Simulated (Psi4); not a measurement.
**CH$_{6}$FNOSi: single-point calculation**

CH$_{6}$FNOSi, SMILES CO[SiH](N)F, computed with PBE0/6-311+G**, RKS (Psi4 1.11).

The geometry comes from this level: PBE0-D4/def2-TZVP.

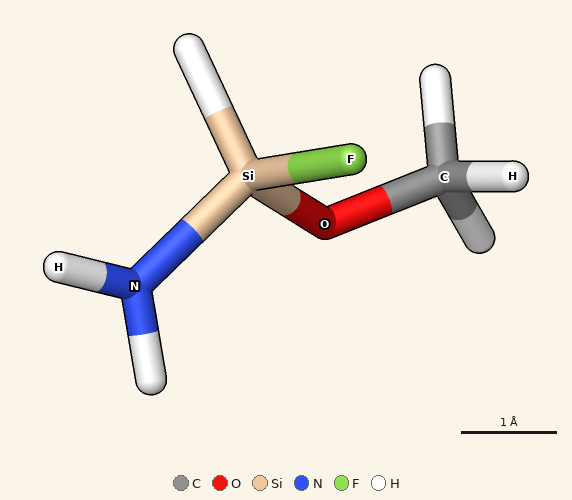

Figure 1. The structure (stick view, seen at a tilt). Bond lengths as drawn: C–H 1.09 to 1.10 Å, C–O 1.41 Å, F–Si 1.60 Å, H–N 1.00 to 1.01 Å, H–Si 1.48 Å, N–Si 1.69 Å and O–Si 1.63 Å.

## Summary

| quantity | value |
| --- | --- |
| outcome | converged |
| total energy | −560.834725 hartree |
| basis functions | 154 |
| HOMO | −7.99 eV |
| LUMO | 0.19 eV |
| dipole moment | 0.76 D |
| hardware | 1 thread of AMD EPYC (Zen 5), 16 GiB of memory available, shared host |
| wall time | 13 s |
| peak memory | 1.1 GiB |

## Input file (job.in)
```
memory 1600 mb

molecule mol {
  0 1
  C     -1.080800     1.526100    -0.345400
  O     -0.479600     0.275700    -0.600100
  Si     0.319100    -0.615700     0.500400
  N      1.191100    -1.773400    -0.359800
  F      1.216200     0.401300     1.356200
  H     -0.387500     2.211900     0.150400
  H     -1.973300     1.414700     0.279700
  H     -1.380700     1.959000    -1.301000
  H     -0.545000    -1.279100     1.499200
  H      1.538200    -2.611500     0.072700
  H      1.647600    -1.566000    -1.231700
  units angstrom
  symmetry c1
}

set basis 6-311+G**
set scf_type df
set guess core

energy_value = energy("pbe0")
```

Run as:
```bash
psi4 -i job.in -o job.out -n 1
```

## Output
```
Psi4 1.11 release

   => Loading Basis Set <=

    Name: 6-311+G**
    Role: ORBITAL
    Keyword: BASIS

         ---------------------------------------------------------
                                   SCF
                              RKS Reference
                        1 Threads,   1525 MiB Core
         ---------------------------------------------------------

  ==> Geometry <==

    Molecular point group: c1
    Full point group: C1

    Geometry (in Angstrom), charge = 0, multiplicity = 1:

       Center              X                  Y                   Z               Mass
    ------------   -----------------  -----------------  -----------------  -----------------
         C           -1.364552961208     1.647983243532    -0.560604415776    12.000000000000
         O           -0.763352961208     0.397583243532    -0.815304415776    15.994914619570
         SI           0.035347038792    -0.493816756468     0.285195584224    27.976926534650
         N            0.907347038792    -1.651516756468    -0.575004415776    14.003074004430
         F            0.932447038792     0.523183243532     1.140995584224    18.998403162730
         H           -0.671252961208     2.333783243532    -0.064804415776     1.007825032230
         H           -2.257052961208     1.536583243532     0.064495584224     1.007825032230
         H           -1.664452961208     2.080883243532    -1.516204415776     1.007825032230
         H           -0.828752961208    -1.157216756468     1.283995584224     1.007825032230
         H            1.254447038792    -2.489616756468    -0.142504415776     1.007825032230
         H            1.363847038792    -1.444116756468    -1.446904415776     1.007825032230

  Running in c1 symmetry.

  Rotational constants: A =      0.21214  B =      0.10276  C =      0.07666 [cm^-1]
  Rotational constants: A =   6359.86930  B =   3080.68994  C =   2298.25016 [MHz]
  Nuclear repulsion =  258.798890651350291

  Charge       = 0
  Multiplicity = 1
  Electrons    = 50
  Nalpha       = 25
  Nbeta        = 25

  ==> Algorithm <==

  SCF Algorithm Type is DF.
  DIIS enabled.
  MOM disabled.
  Fractional occupation disabled.
  Guess Type is CORE.
  Energy threshold   = 1.00e-06
  Density threshold  = 1.00e-06
  Integral threshold = 1.00e-12

  ==> Primary Basis <==

  Basis Set: 6-311+G**
    Blend: 6-311+G**
    Number of shells: 78
    Number of basis functions: 154
    Number of Cartesian functions: 159
    Spherical Harmonics?: true
    Max angular momentum: 2

  ==> DFT Potential <==

   => LibXC <=

    Version 7.1.2

   => Composite Functional: PBE0 <=

    PBE0 Hyb-GGA Exchange-Correlation Functional

    Deriv               =              1
    GGA                 =           TRUE
    Meta                =          FALSE

    Exchange Hybrid     =           TRUE
    MP2 Hybrid          =          FALSE

   => Exchange Functionals <=

    0.7500   Perdew, Burke & Ernzerhof

   => Exact (HF) Exchange <=

    0.2500               HF

   => Correlation Functionals <=

    1.0000   Perdew, Burke & Ernzerhof

   => LibXC Density Thresholds  <==

    XC_HYB_GGA_XC_PBEH:  1.00E-15

   => Molecular Quadrature <=

    Radial Scheme          =       TREUTLER
    Pruning Scheme         =           NONE
    Nuclear Scheme         =       TREUTLER

    Blocking Scheme        =         OCTREE
    BS radius alpha        =              1
    Pruning alpha          =              1
    Radial Points          =             75
    Spherical Points       =            302
    Total Points           =         238079
    Total Blocks           =           1817
    Max Points             =            256
    Max Functions          =            151
    Weights Tolerance      =       1.00E-15

   => Loading Basis Set <=

    Name: (6-311+G** AUX)
    Role: JKFIT
    Keyword: DF_BASIS_SCF

  ==> Integral Setup <==

  DFHelper Memory: AOs need 0.134 GiB; user supplied 0.387 GiB.
  SCF_SUBTYPE=INCORE selected. In-core MEM_DF algorithm will be used.
  Using in-core AOs.

  ==> MemDFJK: Density-Fitted J/K Matrices <==

    J tasked:                   Yes
    K tasked:                   Yes
    wK tasked:                   No
    Memory [MiB]:               396
    Algorithm:                 Core
    Schwarz Cutoff:           1E-12
    Mask sparsity (%):       4.3852
    Fitting Condition:        1E-10

   => Auxiliary Basis Set <=

  Basis Set: (6-311+G** AUX)
    Blend: HEAVY-AUG-CC-PVTZ-JKFIT
    Number of shells: 222
    Number of basis functions: 742
    Number of Cartesian functions: 914
    Spherical Harmonics?: true
    Max angular momentum: 4

  Cached 100.0% of DFT collocation blocks in 0.730 [GiB].

  Minimum eigenvalue in the overlap matrix is 1.0223132890E-03.
  Reciprocal condition number of the overlap matrix is 1.1592064019E-04.
    Using symmetric orthogonalization.

  ==> Pre-Iterations <==

  SCF Guess: Core (One-Electron) Hamiltonian.

   -------------------------------------------------------
    Irrep   Nso     Nmo     Nalpha   Nbeta   Ndocc  Nsocc
   -------------------------------------------------------
     A        154     154      25      25      25       0
   -------------------------------------------------------
    Total     154     154      25      25      25       0
   -------------------------------------------------------

  ==> Iterations <==

                           Total Energy        Delta E     RMS |[F,P]|

   @DF-RKS iter   1:  -412.97236075964753   -4.12972e+02   1.78076e-01 ADIIS
   @DF-RKS iter   2:  -366.89126846456287    4.60811e+01   6.44000e-02 ADIIS/DIIS
   @DF-RKS iter   3:  -508.74011374797755   -1.41849e+02   5.95159e-02 ADIIS/DIIS
   @DF-RKS iter   4:  -549.56853581821076   -4.08284e+01   3.58583e-02 ADIIS/DIIS
   @DF-RKS iter   5:  -545.03397746308212    4.53456e+00   2.63616e-02 ADIIS/DIIS
   @DF-RKS iter   6:  -556.35172762594959   -1.13178e+01   1.84087e-02 ADIIS/DIIS
   @DF-RKS iter   7:  -560.20901958121601   -3.85729e+00   8.24963e-03 ADIIS/DIIS
   @DF-RKS iter   8:  -560.67817477720394   -4.69155e-01   4.24506e-03 ADIIS/DIIS
   @DF-RKS iter   9:  -560.82918758694552   -1.51013e-01   8.13403e-04 ADIIS/DIIS
   @DF-RKS iter  10:  -560.83305428819233   -3.86670e-03   4.53907e-04 ADIIS/DIIS
   @DF-RKS iter  11:  -560.83460074220579   -1.54645e-03   1.05036e-04 ADIIS/DIIS
   @DF-RKS iter  12:  -560.83470012506700   -9.93829e-05   5.11948e-05 DIIS
   @DF-RKS iter  13:  -560.83471954332924   -1.94183e-05   2.40650e-05 DIIS
   @DF-RKS iter  14:  -560.83472460122039   -5.05789e-06   2.52795e-06 DIIS
   @DF-RKS iter  15:  -560.83472466857290   -6.73525e-08   2.95643e-07 DIIS
  Energy and wave function converged.

  ==> Post-Iterations <==

   Electrons on quadrature grid:
      Ntotal   =   50.0000486623 ; deviation = 4.866e-05

    Orbital Energies [Eh]
    ---------------------

    Doubly Occupied:

       1A    -66.287863     2A    -24.746124     3A    -19.208462
       4A    -14.368674     5A    -10.271359     6A     -5.369969
       7A     -3.706267     8A     -3.704455     9A     -3.702882
      10A     -1.212239    11A     -1.055087    12A     -0.887207
      13A     -0.716953    14A     -0.574985    15A     -0.528301
      16A     -0.501445    17A     -0.494264    18A     -0.478370
      19A     -0.452387    20A     -0.450672    21A     -0.432010
      22A     -0.379647    23A     -0.335297    24A     -0.313738
      25A     -0.293670

    Virtual:

      26A      0.007058    27A      0.017536    28A      0.032962
      29A      0.035891    30A      0.046916    31A      0.066184
      32A      0.076044    33A      0.082522    34A      0.095486
      35A      0.107288    36A      0.122529    37A      0.129685
      38A      0.143266    39A      0.153484    40A      0.163175
      41A      0.169532    42A      0.176700    43A      0.197468
      44A      0.203475    45A      0.217463    46A      0.229736
      47A      0.253988    48A      0.275024    49A      0.292870
      50A      0.299812    51A      0.307440    52A      0.321000
      53A      0.334308    54A      0.349017    55A      0.352587
      56A      0.363180    57A      0.382922    58A      0.440089
      59A      0.444907    60A      0.462292    61A      0.484795
      62A      0.540925    63A      0.557185    64A      0.560724
      65A      0.606975    66A      0.627245    67A      0.644005
      68A      0.667390    69A      0.706951    70A      0.748118
      71A      0.762833    72A      0.854214    73A      0.857877
      74A      0.890481    75A      0.939681    76A      0.978141
      77A      1.015014    78A      1.040062    79A      1.046888
      80A      1.123938    81A      1.198476    82A      1.205636
      83A      1.215347    84A      1.263193    85A      1.293814
      86A      1.306092    87A      1.336720    88A      1.375252
      89A      1.424355    90A      1.441686    91A      1.469152
      92A      1.519974    93A      1.547667    94A      1.576233
      95A      1.585028    96A      1.632701    97A      1.644296
      98A      1.685572    99A      1.693077   100A      1.696013
     101A      1.789228   102A      1.812764   103A      1.999191
     104A      2.022613   105A      2.054769   106A      2.065439
     107A      2.104470   108A      2.140875   109A      2.186578
     110A      2.380890   111A      2.429591   112A      2.442452
     113A      2.492207   114A      2.498017   115A      2.507027
     116A      2.539280   117A      2.590063   118A      2.678403
     119A      2.726897   120A      2.807205   121A      2.837582
     122A      2.932386   123A      2.981031   124A      3.017537
     125A      3.058332   126A      3.102198   127A      3.169981
     128A      3.386864   129A      3.807433   130A      3.814416
     131A      3.815499   132A      3.836171   133A      3.870666
     134A      3.892023   135A      3.899776   136A      4.064717
     137A      4.184451   138A      4.370669   139A      4.778728
     140A      5.061739   141A      5.121174   142A      5.568859
     143A      5.859479   144A      6.404395   145A      6.418510
     146A      6.447681   147A     11.504232   148A     11.564303
     149A     11.610458   150A     24.006299   151A     35.686108
     152A     50.033735   153A     66.971472   154A    141.465615

    Final Occupation by Irrep:
              A
    DOCC [    25 ]
    NA   [    25 ]
    NB   [    25 ]

  @DF-RKS Final Energy:  -560.83472466857290

   => Energetics <=

    Nuclear Repulsion Energy =            258.7988906513502911
    One-Electron Energy =               -1289.0565802534083559
    Two-Electron Energy =                 510.5799471473510494
    DFT Exchange-Correlation Energy =     -41.1569822138659589
    Empirical Dispersion Energy =           0.0000000000000000
    VV10 Nonlocal Energy =                  0.0000000000000000
    Total Energy =                       -560.8347246685729033

Computation Completed

Properties will be evaluated at   0.000000,   0.000000,   0.000000 [a0]

Properties computed using the SCF density matrix

 Multipole Moments:

 ------------------------------------------------------------------------------------
     Multipole            Electronic (a.u.)      Nuclear  (a.u.)        Total (a.u.)
 ------------------------------------------------------------------------------------

 L = 1.  Multiply by 2.5417464519 to convert [e a0] to [Debye]
 Dipole X            :          3.4728043           -3.5130917           -0.0402874
 Dipole Y            :         -0.5188317            0.3088987           -0.2099330
 Dipole Z            :          2.5730761           -2.7803933           -0.2073173
 Magnitude           :                                                    0.2977841

 ------------------------------------------------------------------------------------

	total time  =         11 seconds =       0.18 minutes

    Psi4 run time: 0:00:11.40
```

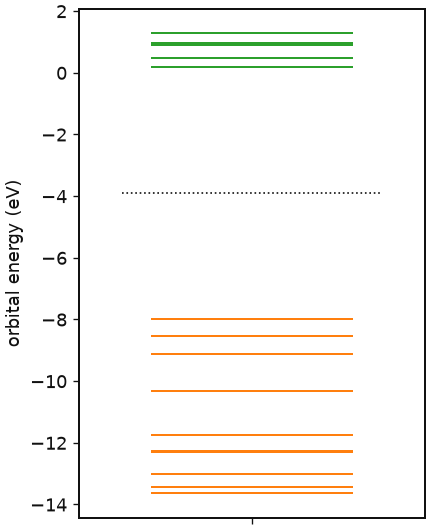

Figure 2. Orbital energies near the frontier; the dotted line parts filled from empty levels, and levels within 0.02 eV of each other stand side by side. Highest filled −7.99 eV, lowest empty 0.19 eV, 8.18 eV apart.
